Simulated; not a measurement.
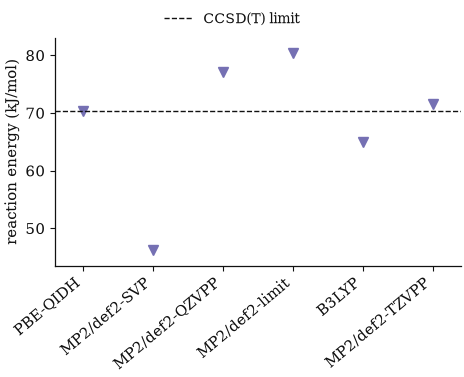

Electronic reaction energy of C₃H₇FSi (CC(C)[Si]F) [singlet] + CdNH₃O ([NH2][Cd][OH]) → C₃H₉CdNO (CC(C)[O][Cd][NH2]) + SiHF (F[SiH]) [singlet] (SMILES in brackets) at several levels (functionals in def2-TZVPP unless a basis is named), isolated molecules at PBE0-D4 triple-zeta geometries, minima by their frequencies, no zero-point or thermal terms. The line is frozen-core CCSD(T) at the basis limit (MP2 extrapolated from triple and quadruple zeta, plus CCSD(T) less MP2 in a smaller set). PBE-QIDH holds a correlation term that converges slowly with the basis, so part of the distance to the limit is basis error. No dispersion term is added to PBE-QIDH. The distance of MP2/def2-SVP, MP2/def2-QZVPP and MP2/def2-TZVPP to the limit includes basis error. Core potentials past Kr. The limit lies 8.7 kJ/mol from CCSD(T)/def2-TZVPP, so the line itself is uncertain by a part of that.

Which level comes closest to the line (CCSD(T) limit), and which misses most?

Closest PBE-QIDH (70.3 kJ/mol), against 70.4 kJ/mol; farthest MP2/def2-SVP (46.2 kJ/mol).

Give the values.

| level | kJ/mol | less CCSD(T) limit |
| --- | --- | --- |
| PBE-QIDH | 70.3 | −0.1 |
| MP2/def2-SVP | 46.2 | −24.2 |
| MP2/def2-QZVPP | 77.1 | 6.7 |
| MP2/def2-limit | 80.3 | 9.9 |
| B3LYP | 65.0 | −5.3 |
| MP2/def2-TZVPP | 71.6 | 1.2 |
| CCSD(T) limit | 70.4 | 0.0 |

Known limits of this run: outer-core shells are correlated without core-valence functions, which makes the correlated values less sure; one conformer of each flexible molecule.
